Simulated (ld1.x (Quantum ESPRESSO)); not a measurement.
# Pseudopotential generation for Tb: ultrasoft, PBEsol

Aim: build the potential from the settings below, then test how well it stands in for the atom: other configurations, scattering, ghost states and the plane-wave cutoff that it needs.

Method: ld1.x (Quantum ESPRESSO) 7.5, PBEsol, scalar-relativistic.

### 1 The atom and the settings

Typed settings, in words:

- element: terbium (Tb, Z = 65)
- type: ultrasoft
- frozen core: [Kr] 4d10
- valence charge: 19
- reference configuration: 4f9 5s2 5p6 5d0 6s2 6p0
- partial waves: 5s (bound): rcut 1.80, rcutus 2.30 bohr; 6s (bound): rcut 1.80, rcutus 2.30 bohr; 5p (bound): rcut 2.10, rcutus 2.25 bohr; 6p (bound, empty): rcut 2.10, rcutus 2.25 bohr; 5d (bound, empty): rcut 2.10, rcutus 2.75 bohr; 5d channel at 1.9 Ry: rcut 2.10, rcutus 2.75 bohr; 4f (bound): rcut 1.20, rcutus 1.35 bohr; 4f channel at 0.1 Ry: rcut 1.20, rcutus 1.35 bohr
- local potential: all-electron potential smoothed inside 2.55 bohr (lloc = -2)
- core correction: a·sin(br)/r model core inside 0.70 bohr
- augmentation charge: PSQ, inside the norm-conserving radii

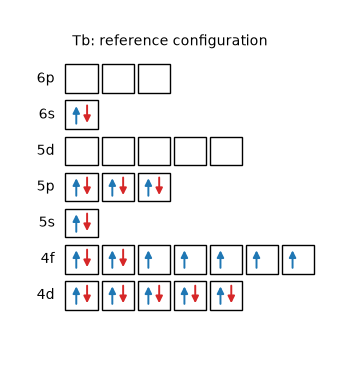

The outer shells as boxes. The arrows follow Hund's rule for the drawing; the calculation itself is spin-unpolarised.

An earlier all-electron run gives the scale for the radii.

All-electron outer shells of the reference configuration (PBEsol, scalar-relativistic, ld1.x):

| shell | level (eV) | outermost node (bohr) | outermost maximum (bohr) |
| --- | --- | --- | --- |
| 4p | -280.06 | 0.28 | 0.53 |
| 4d | -146.80 | 0.26 | 0.55 |
| 5s | -47.52 | 0.64 | 1.18 |
| 5p | -24.85 | 0.69 | 1.35 |
| 6s | -3.72 | 1.60 | 3.49 |
| 4f | -3.07 | – | 0.56 |
| 5d | -1.32 | 0.78 | 2.12 |
| 6p | -1.15 | 1.96 | 4.83 |

### 2 Generation

Contents of Tb.in:

```
 &input
   title='Tb', zed=65., rel=1, dft='PBESOL', iswitch=3,
   config='[Xe] 4f9 5d0 6s2 6p0',
   nld=4, rlderiv=3.00, eminld=-5.0, emaxld=5.0, deld=0.02
 /
 &inputp
   pseudotype=3, tm=.true., lloc=-2, rcloc=2.55,
   nlcc=.true., rcore=0.70,
   which_augfun='PSQ', rmatch_augfun_nc=.true.,
   file_pseudopw='Tb.UPF', file_wfcaegen='ae.wfc', file_wfcncgen='nc.wfc', file_beta='beta', file_chi='chi', file_wfcusgen='us.wfc'
 /
8
5S  1  0   2.00   0.00  1.80  2.30  0.0
6S  2  0   2.00   0.00  1.80  2.30  0.0
5P  2  1   6.00   0.00  2.10  2.25  0.0
6P  3  1   0.00   0.00  2.10  2.25  0.0
5D  3  2   0.00   0.00  2.10  2.75  0.0
5D  3  2   0.00   1.90  2.10  2.75  0.0
4F  4  3   9.00   0.00  1.20  1.35  0.0
4F  4  3   0.00   0.10  1.20  1.35  0.0
 &test
   configts(1)='4f9 5s2 5p6 5d0 6s2 6p0'
 /
```

Launch:

```console
$ ld1.x < Tb.in > Tb.out
```

The output, Tb.out (without the banner and most projector matrices):

```text
     Program LD1 v.7.5
     --------------------------- All-electron run ----------------------------

     Tb
     scalar relativistic calculation

     atomic number is 65.00
     dft =PBESOL   lsd =0 sic =0 latt =0  beta=0.20 tr2=1.0E-14
     Exchange-correlation= PBESOL
                           (   1   4  10   8   0   0   0)
     mesh =1263 r(mesh) =  99.54529 a.u. xmin = -7.00 dx = 0.01250
     1 Ry =  13.60569312 eV, c = 137.03599908

     n l     nl                  e(Ry)          e(Ha)          e(eV)
     1 0     1S 1( 2.00)     -3810.2350     -1905.1175    -51840.8878
     2 0     2S 1( 2.00)      -631.6364      -315.8182     -8593.8515
     2 1     2P 1( 6.00)      -561.3078      -280.6539     -7636.9822
     3 0     3S 1( 2.00)      -140.0765       -70.0382     -1905.8378
     3 1     3P 1( 6.00)      -118.3920       -59.1960     -1610.8054
     4 0     4S 1( 2.00)       -27.7230       -13.8615      -377.1910
     4 1     4P 1( 6.00)       -20.5838       -10.2919      -280.0573
     3 2     3D 1(10.00)       -90.1344       -45.0672     -1226.3415
     5 0     5S 1( 2.00)        -3.4927        -1.7464       -47.5212
     5 1     5P 1( 6.00)        -1.8267        -0.9134       -24.8539
     4 2     4D 1(10.00)       -10.7896        -5.3948      -146.8005
     4 3     4F 1( 9.00)        -0.2258        -0.1129        -3.0716
     5 2     5D 1( 0.00)        -0.0969        -0.0484        -1.3183
     6 0     6S 1( 2.00)        -0.2736        -0.1368        -3.7225
     6 1     6P 1( 0.00)        -0.0848        -0.0424        -1.1538

     final scf error:  7.7E-15 reached in  30 iterations

     Etot =  -23410.029872 Ry,  -11705.014936 Ha, -318509.682433 eV

     Ekin =   25196.564765 Ry,   12598.282382 Ha,  342816.727942 eV
     Encl =  -57221.323930 Ry,  -28610.661965 Ha, -778535.773482 eV
     Eh   =    9118.586760 Ry,    4559.293380 Ha,  124064.693169 eV
     Exc  =    -503.857466 Ry,    -251.928733 Ha,   -6855.330061 eV

     normalization and overlap integrals

     s(1S/1S) =  1.000000  <r> =   0.0215  <r2> =    0.0006  r(max) =   0.0136
     s(2S/2S) =  1.000000  <r> =   0.0915  <r2> =    0.0099  r(max) =   0.0772
     s(2P/2P) =  1.000000  <r> =   0.0809  <r2> =    0.0080  r(max) =   0.0632
     s(3S/3S) =  1.000000  <r> =   0.2395  <r2> =    0.0655  r(max) =   0.2205
     s(3P/3P) =  1.000000  <r> =   0.2382  <r2> =    0.0657  r(max) =   0.2150
     s(4S/4S) =  1.000000  <r> =   0.5416  <r2> =    0.3311  r(max) =   0.5031
     s(4P/4P) =  1.000000  <r> =   0.5738  <r2> =    0.3746  r(max) =   0.5289
     s(3D/3D) =  1.000000  <r> =   0.2166  <r2> =    0.0551  r(max) =   0.1761
     s(5S/5S) =  1.000000  <r> =   1.3263  <r2> =    1.9821  r(max) =   1.1772
     s(5P/5P) =  1.000000  <r> =   1.5733  <r2> =    2.8235  r(max) =   1.3507
     s(4D/4D) =  1.000000  <r> =   0.6239  <r2> =    0.4521  r(max) =   0.5491
     s(4F/4F) =  1.000000  <r> =   0.9100  <r2> =    1.1640  r(max) =   0.5561
     s(5D/5D) =  1.000000  <r> =   3.4268  <r2> =   15.0841  r(max) =   2.1183
     s(6S/6S) =  1.000000  <r> =   4.1444  <r2> =   19.5540  r(max) =   3.4925
     s(6P/6P) =  1.000000  <r> =   5.9048  <r2> =   40.3329  r(max) =   4.8337

     ------------------------ End of All-electron run ------------------------

     --------------------- Generating US pseudopotential ---------------------

      Generating local potential from pseudized AE potential:
      Matching radius rcloc =   2.5500
      Enforcing V''(0)=0 (lloc=-2)

      Local pseudo, rcloc= 2.523 Estimated cut-off energy=     5.13 Ry

      Computing core charge for nlcc:

       r > 0.71 : true rho core
       r < 0.71 : rho core = a sin(br)/r    a=  65.68  b=   3.61

      Integrated core pseudo-charge :  18.47
      Wfc-us  5S rcutus= 2.283  Estimated cut-off energy=    10.75 Ry
      Wfc-us  6S rcutus= 2.283  Estimated cut-off energy=    21.81 Ry
      Wfc-us  5P rcutus= 2.227  Estimated cut-off energy=    16.85 Ry
      Wfc-us  6P rcutus= 2.227  Estimated cut-off energy=    29.49 Ry
      Wfc-us  5D rcutus= 2.720  Estimated cut-off energy=    15.21 Ry
      Wfc-us  5D rcutus= 2.720  Estimated cut-off energy=    27.93 Ry
      Wfc-us  4F rcutus= 1.351  Estimated cut-off energy=    86.92 Ry
      Wfc-us  4F rcutus= 1.351  Estimated cut-off energy=    90.76 Ry

     Q pseudized with Bessel functions
     Expected ecutrho=     415.8407 due to l1=  3   l2=  3

     ------------------- End of pseudopotential generation -------------------

     [... the all-electron block is printed once more ...]


     Computing logarithmic derivative in   2.98734
     Computing logarithmic derivative in   2.98734
     Computing the partial wave expansion
     R is outside the sphere for l=    0 j= 0.00
     R is outside the sphere for l=    0 j= 0.00
     R is outside the sphere for l=    1 j= 0.00
     R is outside the sphere for l=    1 j= 0.00
     R is outside the sphere for l=    2 j= 0.00
     R is outside the sphere for l=    2 j= 0.00
     R is outside the sphere for l=    3 j= 0.00
     R is outside the sphere for l=    3 j= 0.00

     ---------------------- Testing the pseudopotential ----------------------

     Tb
     scalar relativistic calculation

     atomic number is 65.00   valence charge is 19.00
     dft =PBESOL   lsd =0 sic =0 latt =0  beta=0.20 tr2=1.0E-14
     mesh =1263 r(mesh) =  99.54529 xmin = -7.00 dx = 0.01250

     n l     nl             e AE (Ry)        e PS (Ry)    De AE-PS (Ry)
     4 3     4F   1( 9.00)       -0.22576       -0.22572       -0.00004
     1 0     5S   1( 2.00)       -3.49275       -3.49272       -0.00003
     2 1     5P   1( 6.00)       -1.82673       -1.82671       -0.00002
     3 2     5D   1( 0.00)       -0.09690       -0.09689       -0.00001
     2 0     6S   1( 2.00)       -0.27360       -0.27359       -0.00001
     3 1     6P   1( 0.00)       -0.08480       -0.08480       -0.00000

     eps = 3.6E-15  iter = 11

     Etot =  -23410.029872 Ry,  -11705.014936 Ha, -318509.682433 eV
     Etotps =  -316.145203 Ry,    -158.072601 Ha,   -4301.374610 eV

     Ekin =      76.985180 Ry,      38.492590 Ha,    1047.436738 eV
     Encl =    -496.289686 Ry,    -248.144843 Ha,   -6752.365163 eV
     Ehrt =     245.168910 Ry,     122.584455 Ha,    3335.692954 eV
     Ecxc =     -94.939930 Ry,     -47.469965 Ha,   -1291.723555 eV
     (Ecc =     -55.084689 Ry,     -27.542344 Ha,    -749.465368 eV)
     Epseu=     -47.069677 Ry,     -23.534839 Ha,    -640.415584 eV

     ---------------------- End of pseudopotential test ----------------------
```

Run time: 2.3 s. Hardware: 1 thread of Neoverse-V2, shared host. (Generation and the later configuration tests together.)

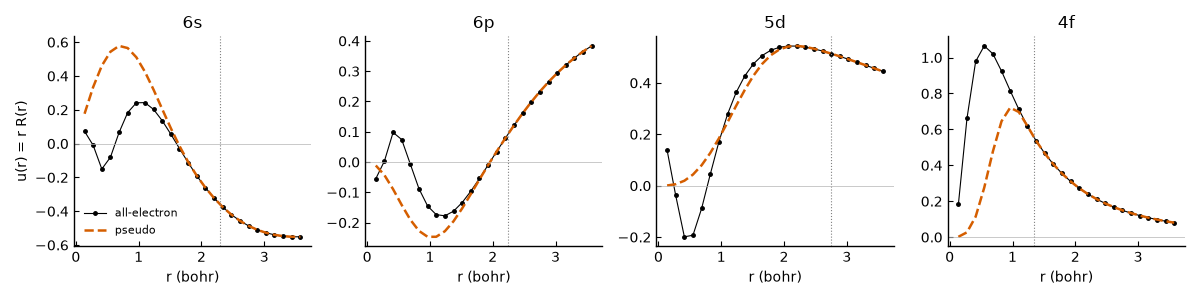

All-electron and pseudo partial waves (6s, 6p, 5d, 4f), with the matching radii dotted. The curves join 26 sampled radii, too few to resolve the innermost nodes.

[end of part 1 of 2]
